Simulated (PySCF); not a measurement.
**C5H4F3NO (SMILES NC(=O)[CH+][CH]C(F)=C(F)F) (charge +1, doublet): density, localisation and related maps**

```yaml
atoms:
  - { symbol: N, position_ang: [2.9830, 0.5785, 0.0860] }
  - { symbol: C, position_ang: [1.9469, -0.1966, -0.2233] }
  - { symbol: O, position_ang: [2.0228, -1.2920, -0.7438] }
  - { symbol: C, position_ang: [0.5997, 0.3645, 0.1286] }
  - { symbol: C, position_ang: [-0.5259, -0.3378, -0.1401] }
  - { symbol: C, position_ang: [-1.8307, 0.1500, 0.1668] }
  - { symbol: F, position_ang: [-1.9495, 1.3367, 0.7391] }
  - { symbol: C, position_ang: [-2.9960, -0.5393, -0.0945] }
  - { symbol: F, position_ang: [-4.1746, -0.1016, 0.1888] }
  - { symbol: F, position_ang: [-3.0029, -1.7082, -0.6507] }
  - { symbol: H, position_ang: [3.9167, 0.2429, -0.1192] }
  - { symbol: H, position_ang: [2.8896, 1.4801, 0.5282] }
  - { symbol: H, position_ang: [0.5752, 1.3342, 0.6095] }
  - { symbol: H, position_ang: [-0.4550, -1.3118, -0.6119] }
```

Geometry: GFN2-xTB.

Theory: UKS B3LYP, pcH-1 on C F H N O, non-relativistic, mean-field spin-orbit, GIAO (PySCF 2.14.0, density-fitted response routines).

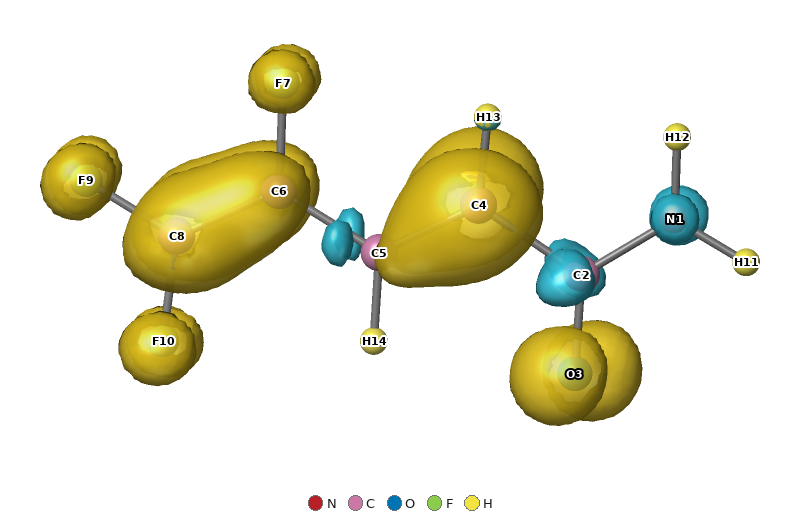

Figure 1. Isosurfaces of the spin density (α minus β) at +0.02 (yellow) and −0.02 e/Å³ (cyan), seen across its widest extent.

**Which atoms carry the spin?**

The unpaired spin (1 electron) lies mostly on C4 (about 0.3), C8 (about 0.2), O3 (about 0.1) and C6 (about 0.1), in electrons by Hirshfeld's partition.

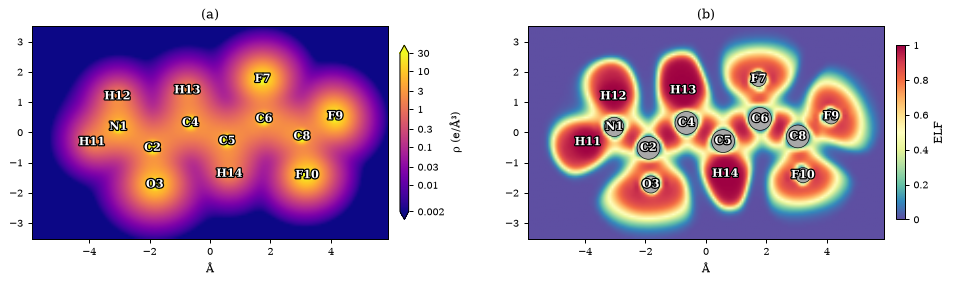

Figure 2. (a) electron density; (b) electron localisation function on the molecular plane. Grey discs cover the atomic cores in the ELF map.

**Read the bonding off the picture.**

Atoms in the plane: N, C, O, F and H.
C–O (1.22 Å): ρ at the midpoint is about 3.3 e/Å³; the ELF peaks at about 0.85 between the atoms: a multiple bond.
C–F (1.29 Å): ρ at the midpoint is about 2.7 e/Å³; the ELF peaks at about 0.85 between the atoms, as expected for a polar covalent bond.
C–N (1.33 Å): the density is about 2.5 e/Å³ at the midpoint; the ELF peaks at about 0.90 between the atoms; localised, covalent bonding.
C–C (1.35 Å): ρ at the midpoint is about 2.3 e/Å³; the ELF peaks at about 0.95 between the atoms; a covalent bond.
N–H (1.01 Å): the density is about 2.9 e/Å³ at the midpoint; the ELF climbs to about 1 towards the hydrogen, as it does in any bond to H (a covalent bond by its length).
The ELF also peaks beside O3, F10, F9 and F7, away from the bonds: non-bonding electrons, paired or unpaired.

The PySCF run behind this (14 atoms in its input) took 1.8 min on one thread of Arm Neoverse V1, with a peak memory of 1.1 GiB. The host was shared with other jobs.
